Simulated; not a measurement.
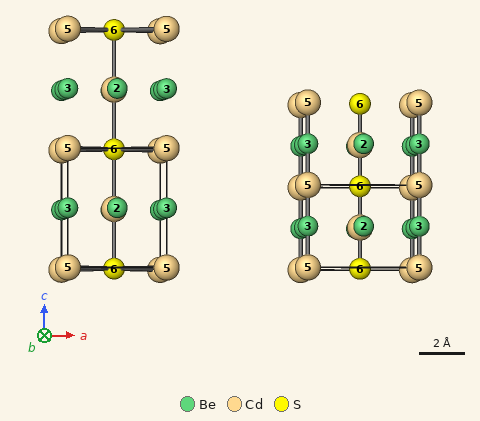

Two geometries of solid Be$_{3}$Cd$_{2}$S (a generated structure, set up in P4/mmm) (coarse preliminary run), drawn at one scale. One is the start of a relaxation, the other its converged end. Style: ball-and-stick. Shown: the cell of the calculation, repeated 1 × 1 × 2 with one cell outlined, from a free direction.

Level of theory: DFT PBE, scalar-relativistic, plane waves, PAW. (plane-wave cutoff 420 eV; k-point mesh 4 × 4 × 4; occupations gaussian; smearing width 0.1 eV; no spin polarisation; cell and atoms relaxed; force threshold 0.04 eV/Å; at most 70 steps)

Which one is relaxed?

Answer. The left one is the relaxed one. No atom moves by more than 0.005 Å relative to the cell. The volume changes by +13.5 %, with a = b 5.068 → 4.488 Å (−11.4 %), c 3.743 → 5.415 Å (+44.7 %). Among the contacts that change: Be–Cd 1.872 → 2.708 Å, Cd–S 1.872 → 2.708 Å, Cd–S 3.583 → 3.174 Å, Be–Cd 2.534 → 2.244 Å. The space group stays P4/mmm (No. 123). Over 13 accepted moves (15 points after the start) the energy falls by 1549 meV per atom. All forces vanish by symmetry, so only the cell relaxes. Pressure: 44.42 GPa at the start and 0.00 GPa at the end. The SCF was repeated twice at an unchanged geometry on a basis and grid sized afresh for the cell, which shifted the energy by 57.9 meV per atom at most. The run took 54 s on 1 thread of Arm Neoverse V2, on a shared host, peak memory 0.37 GiB.

Limits of the set-up: the k-point mesh may be coarse for a cell with partly filled bands.
